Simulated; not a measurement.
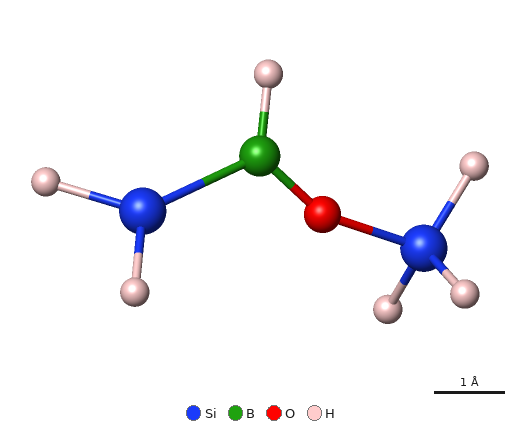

Starting structure of BSi2H6O (charge +1). A ball-and-stick model, seen at a tilt.

The run prepares the start of a later molecular dynamics calculation, from a guessed geometry.

All numbers below come from RKS revPBE/6-31G.

Input
```yaml
crystal:
  periodic: [false, false, false]
  atoms:
    - { symbol: Si, position_ang: [-1.60792, 1.73004, 0.19484] }
    - { symbol: B, position_ang: [0.22754, 0.95199, -0.10807] }
    - { symbol: O, position_ang: [0.33067, -0.3316, -0.02741] }
    - { symbol: Si, position_ang: [1.10559, -1.81152, -0.07603] }
    - { symbol: H, position_ang: [-2.26121, 2.79419, -0.57879] }
    - { symbol: H, position_ang: [-2.61373, 1.31544, 1.18472] }
    - { symbol: H, position_ang: [1.14364, 1.65546, -0.35825] }
    - { symbol: H, position_ang: [0.271, -2.47696, -1.0701] }
    - { symbol: H, position_ang: [0.90999, -2.21514, 1.31161] }
    - { symbol: H, position_ang: [2.49444, -1.61192, -0.47252] }
total_charge: 1
basis:
  gaussian: { orbitals: "6-31G" }
hamiltonian:
  xc: revpbe
relax:
  f_tol: 0.02
  max_steps: 40
scf:
  lower_state_search: "off"
```

Command:
```bash
dft run input.yaml --threads 1 --pin off --max-ram 2048MiB --backend cpu --events-out ev --progress --plain --runs-dir out
```

What does the optimiser find from here?

The largest move after the best rigid fit is that of H5, 1.55 Å. By element the largest moves are H 1.55 Å, B 0.61 Å, O 0.49 Å, Si 0.38 Å. Near-neighbour distances that change, for instance: Si1–O3 2.839 → 2.078 Å, O3–Si4 1.671 → 1.875 Å, B2–O3 1.290 → 1.403 Å, Si4–H10 1.458 → 1.502 Å. Among the angles between lasting bonds that change: Si1–B2–O3 116.6° → 72.8°, Si1–B2–H7 120.5° → 155.6°, B2–O3–Si4 156.4° → 141.0°. Among other motions, torsion angles change about Si1–B2 by about 50°. The energy falls by 0.812 eV in 17 accepted moves (19 points after the start). The largest force component goes from 2.1 to 0.012 eV/Å. The line search rejected the trial steps at points 14, 17 of the run, counted from 0.

Step by step:

```json
{"step": "0", "E − E(0), eV": "0.0000", "largest force component, eV/Å": "2.1274", "note": ""}
{"step": "1", "E − E(0), eV": "-0.4160", "largest force component, eV/Å": "1.5010", "note": ""}
{"step": "2", "E − E(0), eV": "-0.5078", "largest force component, eV/Å": "0.5693", "note": ""}
{"step": "3", "E − E(0), eV": "-0.5203", "largest force component, eV/Å": "1.0693", "note": ""}
{"step": "4", "E − E(0), eV": "-0.5487", "largest force component, eV/Å": "0.3026", "note": ""}
{"step": "5", "E − E(0), eV": "-0.5708", "largest force component, eV/Å": "0.1996", "note": ""}
{"step": "6", "E − E(0), eV": "-0.5805", "largest force component, eV/Å": "0.3524", "note": ""}
{"step": "7", "E − E(0), eV": "-0.5966", "largest force component, eV/Å": "0.2113", "note": ""}
{"step": "8", "E − E(0), eV": "-0.6191", "largest force component, eV/Å": "0.1893", "note": ""}
{"step": "9", "E − E(0), eV": "-0.6427", "largest force component, eV/Å": "0.1792", "note": ""}
{"step": "10", "E − E(0), eV": "-0.6722", "largest force component, eV/Å": "0.2183", "note": ""}
{"step": "11", "E − E(0), eV": "-0.7102", "largest force component, eV/Å": "0.2386", "note": ""}
{"step": "12", "E − E(0), eV": "-0.7644", "largest force component, eV/Å": "0.3484", "note": ""}
{"step": "13", "E − E(0), eV": "-0.8016", "largest force component, eV/Å": "0.5141", "note": ""}
{"step": "14", "E − E(0), eV": "-0.7892", "largest force component, eV/Å": "0.8942", "note": "rejected"}
{"step": "15", "E − E(0), eV": "-0.8093", "largest force component, eV/Å": "0.1373", "note": ""}
{"step": "16", "E − E(0), eV": "-0.8117", "largest force component, eV/Å": "0.0881", "note": ""}
{"step": "17", "E − E(0), eV": "-0.8073", "largest force component, eV/Å": "0.2191", "note": "rejected"}
{"step": "18", "E − E(0), eV": "-0.8121", "largest force component, eV/Å": "0.0308", "note": ""}
{"step": "19", "E − E(0), eV": "-0.8122", "largest force component, eV/Å": "0.0125", "note": ""}
```

The structure at the end:

```xyz
10

Si   -1.4063    1.5028    0.1834
B     0.5836    1.4414   -0.0280
O     0.1279    0.1150   -0.0102
Si    0.7641   -1.6457   -0.1181
H    -2.3112    1.3037   -1.0026
H    -2.0486    1.2447    1.5198
H     1.6756    1.8985   -0.1344
H    -0.0487   -2.2126   -1.2444
H     0.4379   -2.1958    1.2394
H     2.2256   -1.4520   -0.4049
```

After the run, drawn alike:

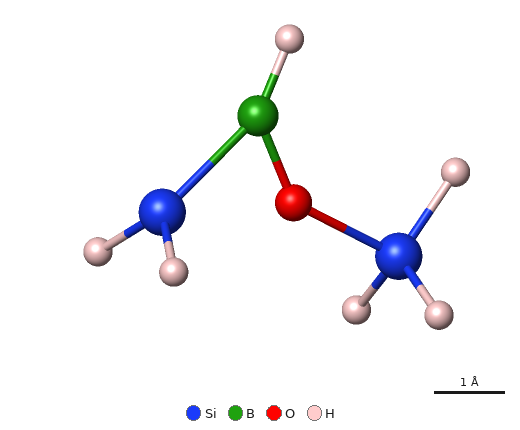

Run time: the revPBE/6-31G relaxation behind this (10 atoms in its input) needed 35 s on one thread of Arm Neoverse V2. The host was shared, so the time is rough. The program was a development build.
